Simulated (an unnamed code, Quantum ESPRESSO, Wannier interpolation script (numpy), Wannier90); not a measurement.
# 1T TaSe2 monolayer in the unnamed code and in Quantum ESPRESSO with Wannier90, part 2 of 2

Aim: run one cell of 1T TaSe2 monolayer through two programs and see how far the Hall conductivities agree.

unnamed code, and Quantum ESPRESSO with Wannier90; PBE, plane waves, spinors with spin–orbit coupling; Wannier interpolation.

So far, spin Hall conductivity: step 7 (Berry-phase sums) -0.695.

### Step 9. States on the Wannier mesh

Level of this step: PBE plane-wave DFT on spinors with spin-orbit coupling, PseudoDojo norm-conserving fully relativistic potentials (Quantum ESPRESSO).

This interface needs every point of a uniform mesh, without symmetry, and many empty states for the outer window.

Contents of nscf.in:

```
&control
  calculation = 'nscf', prefix = 'w', outdir = './tmp', pseudo_dir = './pseudo', verbosity = 'low'
/
&system
  ibrav = 0, nat = 3, ntyp = 2
  ecutwfc = 73
  occupations = 'smearing', smearing = 'fd', degauss = 0.003675
  nbnd = 122
  noncolin = .true., lspinorb = .true.
  nosym = .true., noinv = .true.
/
&electrons
  conv_thr = 1e-09, mixing_beta = 0.4, mixing_mode = 'plain', electron_maxstep = 100, diago_full_acc = .true.
/
CELL_PARAMETERS angstrom
 3.50554308 0.00000000 -0.00000000
 -1.75277154 3.03588936 -0.00000000
 -0.00000000 -0.00000000 16.35000000
ATOMIC_SPECIES
 Ta 1.0 Ta.upf
 Se 1.0 Se.upf
ATOMIC_POSITIONS crystal
 Ta -0.00000000 0.00000000 0.50000000
 Se 0.33333333 0.66666667 0.60105456
 Se 0.66666667 0.33333333 0.39894544
K_POINTS crystal
25
 0.0000000000 0.0000000000 0.0000000000 0.04000000
 0.0000000000 0.2000000000 0.0000000000 0.04000000
 0.0000000000 0.4000000000 0.0000000000 0.04000000
 ... (the rest of the uniform mesh)
```

Started as:

```
$ OMP_NUM_THREADS=1 mpirun -n 4 pw.x -nk 4 -in nscf.in > nscf.out
```

The log of the run:

```text
[excerpt: banner, timings and solver notes left out]
[banner, memory and clock lines left out]
     bravais-lattice index     =            0
     lattice parameter (alat)  =       6.6245  a.u.
     unit-cell volume          =    1174.2366 (a.u.)^3
     number of atoms/cell      =            3
     number of atomic types    =            2
     number of electrons       =        45.00
     number of Kohn-Sham states=          122
     kinetic-energy cutoff     =      73.0000  Ry
     charge density cutoff     =     292.0000  Ry
[...]
15.7418  15.7418  16.0888  16.0888  16.4994  16.4994  16.7160  16.7160
    17.0884  17.0884  18.2076  18.2076  18.3211  18.3211  18.4084  18.4084
    19.2254  19.2254  19.6041  19.6041  19.9656  19.9656  20.4109  20.4109
    20.9272  20.9272  21.2765  21.2765  21.5544  21.5544  22.6404  22.6404
    22.7095  22.7095
     the Fermi energy is     1.7594 ev
     (compare with:     1.7408 eV, computed in scf)
     XML data file, pseudopotentials, collected wavefunctions
```

### Step 10. The interface to Wannier90

Overlaps between neighbouring points give spreads and the position operator; the spin matrices serve the spin current.

Contents of pw2wan.in:

```
&inputpp
  outdir = './tmp', prefix = 'w', seedname = 'w'
  write_mmn = .true., write_amn = .true., write_spn = .true., spn_formatted = .true.
/
```

Started as:

```
$ OMP_NUM_THREADS=1 mpirun -n 4 pw2wannier90.x -in pw2wan.in > pw2wannier90.out
```

The log of the run:

```text
[excerpt: banner, timings and solver notes left out]
[banner, memory and clock lines left out]
     Reading nscf_save data
     ./tmp/w.save/
     IMPORTANT: XC functional enforced from input :
     Exchange-correlation= PBE
                           (   1   4   3   4   0   0   0)
     Any further DFT definition will be discarded
     Please, verify this is what you really want
     Reading collected, re-writing distributed wavefunctions
      Spin CASE ( non-collinear )
  Wannier mode is: standalone
  -----------------
  *** Reading nnkp
  -----------------
[...]
-0.000000    0.000000    2.332021  2  1  1    1.000000
[... cut ...]
  *** Compute  A projections
  Number of local k points =       25
  AMN calculated
  ---------------
  *** Compute  M
  ---------------
  Number of local k points =       25
  MMN calculated
  ------------------
  *** Compute  Spin
  ------------------
  Number of local k points =       25
  SPIN calculated
  *** Orbital terms are not computed
  *** SHC terms are not computed
  ----------------
  *** Write bands
  ----------------
  *** Plot info is not printed
  *** Parity info is not printed
  ------------
  *** Stop pp
  ------------
     Internal routines:
     Internal routines:
```

### Step 11. Wannier90

The subspace is chosen for smoothness across the zone with the frozen states kept; with no localisation steps the functions are the projections of the trial orbitals on that subspace.

Contents of w.win:

```
num_wann = 28
num_bands = 94
exclude_bands = 1-28
dis_win_max = 21.95
dis_froz_max = 4.74
dis_num_iter = 100
dis_conv_tol = 1e-7
dis_mix_ratio = 0.8
num_iter = 0
conv_tol = 1e-6
conv_window = 4
num_print_cycles = 50
guiding_centres = true
spinors = true
spn_formatted = true
write_u_matrices = true
begin projections
f=-0.000000,0.000000,0.500000:s;d
f=0.333333,0.666667,0.601055:s;p
f=0.666667,0.333333,0.398945:s;p
end projections
begin unit_cell_cart
ang
 3.50554308 0.00000000 -0.00000000
 -1.75277154 3.03588936 -0.00000000
 -0.00000000 -0.00000000 16.35000000
end unit_cell_cart
begin atoms_frac
Ta -0.00000000 0.00000000 0.50000000
Se 0.33333333 0.66666667 0.60105456
Se 0.66666667 0.33333333 0.39894544
end atoms_frac
mp_grid = 5 5 1
begin kpoints
 0.0000000000 0.0000000000 0.0000000000
 0.0000000000 0.2000000000 0.0000000000
 0.0000000000 0.4000000000 0.0000000000
 ... (the rest of the uniform mesh)
end kpoints
```

Started as:

```
$ OMP_NUM_THREADS=1 mpirun -n 4 wannier90.x w > wannier90.out
```

The log of the run:

```text
[excerpt: banners, tables of k-points and intermediate centres left out]
                                    SYSTEM
                                    ------
                              Lattice Vectors (Ang)
                    a_1     3.505543   0.000000  -0.000000
                    a_2    -1.752772   3.035889  -0.000000
                    a_3    -0.000000  -0.000000  16.350000
                   Unit Cell Volume:     174.00391  (Ang^3)
                        Reciprocal-Space Vectors (Ang^-1)
                    b_1     1.792357   1.034818   0.000000
[...]
 All done: wannier90 exiting
```

This step gave:

```yaml
gauge_invariant_spread: 39.35 Å²
diagonal_spread: 0.05633 Å²
off_diagonal_spread: 10.82 Å²
total_spread: 50.23 Å²
```

Interpolated by postw90 (geninterp) along a path through the zone, the model misses the run's bands near the Fermi energy by 28 meV r.m.s. (78 meV at most).

### Step 12. Berry-phase sums

The same sums are made on Wannier90's model.

A script takes Wannier90's subspace and gauge as they are, with no iterations of its own, and reads the exact spin matrices. Pairs of states closer than 0.02 eV are damped in the spin and orbital sums (the key broadening serves the optics alone). Meshes are rounded to multiples of the Wannier mesh, and the results are averaged over the point group, which imposes its zeros and equalities. The cell holds 16.4 Å along the normal, vacuum included. Logs give S/cm of that cell; tables and results give the sheet's conductance, and components with a current or field along the normal have no meaning.

Contents of berry.in:

```
seed = w
model = wannier90
reduce_mesh = true
fermi_energy = 1.74083
temperature = 100
threads = 4
electrons = 17
meshes = 55 55 1  115 115 1  170 170 1
outer_window = -13.04 21.95
frozen_window = -13.04 4.74
broadening = 0.2
```

Started as:

```
$ python berry.py berry.in
```

The log of the run:

```text
Wannier interpolation of Berry-phase quantities

 bands 94, functions 28, k-points 25 (5 5 1), neighbours 8
 states in the outer window: 82 to 92; frozen: 22 to 24
 subspace: Omega_I = 39.3474 A^2 [...]; least singular value of the projections 2.88e-01; [...]; share on the trial orbitals 0.9527
 total spread 50.2270 A^2
   n      centre (A)                     spread (A^2)
   1    0.0000    0.0000    8.1750     2.5681
   2    0.0000    0.0000    8.1750     2.5681
   3    0.0000    0.0000    8.1750     1.9786
   4    0.0000    0.0000    8.1750     1.9786
   5    0.0000    0.0000    8.1750     1.7350
   6    0.0000    0.0000    8.1750     1.7350
[...]
sums are averaged over 24 operations of the point group (12 with time reversal)
 Fermi level of the model for 17 electrons at 100 K: 1.7164 eV (-24 meV from the typed one)
 model ready after 1 s

 anomalous Hall conductivity at the Fermi level (S/cm)
   mesh            T = 0: yz          zx          xy    |  T: yz          zx          xy       seconds   points summed
   55   55    1          0.0         0.0         0.0  |         0.0         0.0         0.0       1.1      3025
  115  115    1          0.0         0.0         0.0  |         0.0         0.0         0.0       0.5      1400
  170  170    1          0.0         0.0         0.0  |         0.0         0.0         0.0       1.0      2850
 mesh 55 55 1: spin Hall z:xy x:yz y:zx    -147.0     -15.0     -12.8; orbital     -36.4      67.0     136.1; Nernst   0.000   0.000   0.000
 mesh 115 115 1: spin Hall z:xy x:yz y:zx    -184.4     -15.0     -11.1; orbital     -25.1      67.0     219.0; Nernst   0.000   0.000   0.000
 mesh 170 170 1: spin Hall z:xy x:yz y:zx    -172.2     -15.0     -11.7; orbital     -29.1      67.0     191.2; Nernst   0.000   0.000   0.000
 largest part removed by the averaging on the shifted mesh 55 55 1 (noise of model and mesh): ahc 0, shc 2, ohc 9

 at the Fermi level, T = 100 K: states below 16.999, density of states 1.717 /eV a cell
[...]
plasma energies xx yy zz (eV):    3.118    3.118    0.000
[...]
spin Hall conductivity ((hbar/e) S/cm); rows current, columns field
   x        67.6        0.0        0.0
             0.0      -67.6      -15.0
             0.0       11.7        0.0
   y         0.0      -67.6       15.0
           -67.6        0.0        0.0
           -11.7        0.0        0.0
   z         0.0     -172.2        0.0
           172.2        0.0        0.0
             0.0        0.0        0.0
 orbital (atom-centred) Hall conductivity ((hbar/e) S/cm); rows current, columns field
   x      -220.1        0.0        0.0
             0.0      220.1       67.0
             0.0     -191.2        0.0
   y         0.0      220.1      -67.0
           220.1        0.0        0.0
           191.2        0.0        0.0
   z         0.0      -29.1        0.0
            29.1        0.0        0.0
             0.0        0.0        0.0
[...]
done after 4 s
```

Wall time 4 s (4 threads); peak memory 0.19 GiB.

Counting electrons on the dense mesh moves the Fermi energy by -24 meV from the typed one; the mesh and smearing of the self-consistent run and the miss of the model all enter. All sums of the script use the moved value.

The model follows the run's bands within 1.5 eV of the Fermi energy to 28 meV r.m.s. and 78 meV at worst, inside the 50 and 400 meV that were set as limits.

On the meshes from coarse to fine the spin Hall component z:xy at 100 K reads -0.620, -0.778 and -0.727 (hbar/e) e²/h. The last step changes it by about 7 %.

### Step 13. The two chains compared

Potentials: norm-conserving in the unnamed code, norm-conserving in Quantum ESPRESSO (the same PseudoDojo files). Cutoffs 940 and 993.2 eV, self-consistent meshes 7×7×1 and 7×7×1, smearing 0.05 and 0.05 eV.

```csv
quantity,unnamed code,Quantum ESPRESSO
spin Hall conductivity ((hbar/e) e²/h),-0.695,-0.727
"miss along the path near the Fermi energy, r.m.s. (eV)",0.03268,0.028
```

The runs together. Spin Hall conductivity against shift of the Fermi energy, zero at the neutral filling; values in (hbar/e) e²/h:

```csv
shift of the Fermi energy (eV),unnamed code,Quantum ESPRESSO
-1.4,0.14,0.176
-1.2,0.138,0.189
-1.0,0.109,0.156
-0.8,0.06,0.097
-0.6,0.0390,0.0520
-0.4,-0.103,-0.122
-0.2,-0.368,-0.378
0.0,-0.695,-0.727
0.2,-0.621,-0.639
0.4,-0.342,-0.347
0.6,-0.415,-0.398
0.8,-0.504,-0.415
1.0,-0.687,-0.551
1.2,-0.523,-0.482
1.4,-0.219,-0.167
```

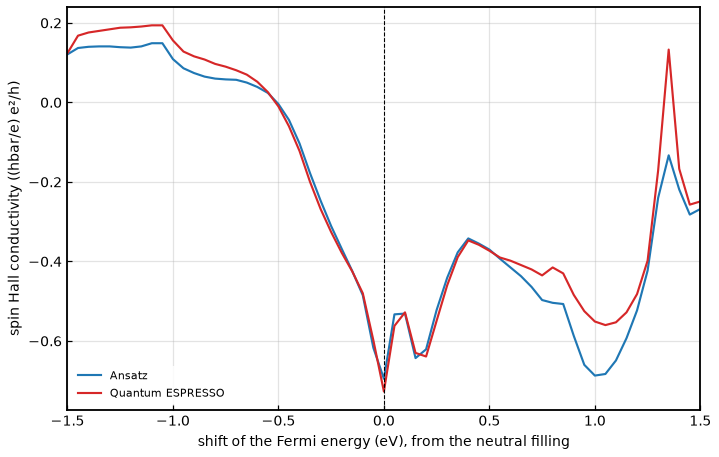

Spin Hall conductivity against shift of the Fermi energy.

### Step 14. A check by hand

The log gives -172.2 (ħ/e) × S/cm for a cell 16.35 Å high. A sheet's conductance is that value times the height: -172.2 S/cm × 16.35×10⁻⁸ cm = -2.815×10⁻⁵ S. One quantum is e²/h = 3.874×10⁻⁵ S, so the sheet carries -0.727 (ħ/e) × e²/h, whatever the vacuum.

### Step 15. What came out

* spin Hall conductivity, the unnamed code: -0.695 (hbar/e) e²/h
* spin Hall conductivity, Quantum ESPRESSO: -0.727 (hbar/e) e²/h

**Reading.** The spin Hall conductivities, -0.695 and -0.727, differ by 4.4 % of the larger, which lies inside the last mesh step of the sums (0.051), so no difference between the programs is shown. Over the scan the two curves (z:xy) lie furthest apart at a shift of 1.35 eV (-0.133 against 0.133), which is 37 % of the larger curve's peak; it is a single point of the scan and may be an artefact of the mesh. Both models are summed by one script on like meshes, so this tests the states and the Wannier functions, not the sum. The spin operators differ too: projected for the unnamed code, exact for Quantum ESPRESSO. The orbital Hall values in the logs, -0.274 and -0.123, use the same shells but different trial orbitals. Only the intrinsic part is computed; wherever there are carriers, scattering adds side-jump and skew parts of either sign.

[Logs and program files are shortened in this print: banners, set-up blocks, solver, clock and traceback lines can be left out without a mark of their own.]

[Logs are printed without paths, hosts, clocks, repeated set-up lines and the standing remarks that a program may print on its own settings, such as how far it seeks lower states.]

[Hosts, paths, dates, database ids (printed as entryN), source tags and the programs' standing remarks are cut or masked in the printed files.]

[Where a cell is said to come from a database of computed structures, the database is the Materials Project.]

[Lattice constants of own cells that a recipe calls measured were typed without a cited source.]

[This study's Quantum ESPRESSO runs used version 7.5.]
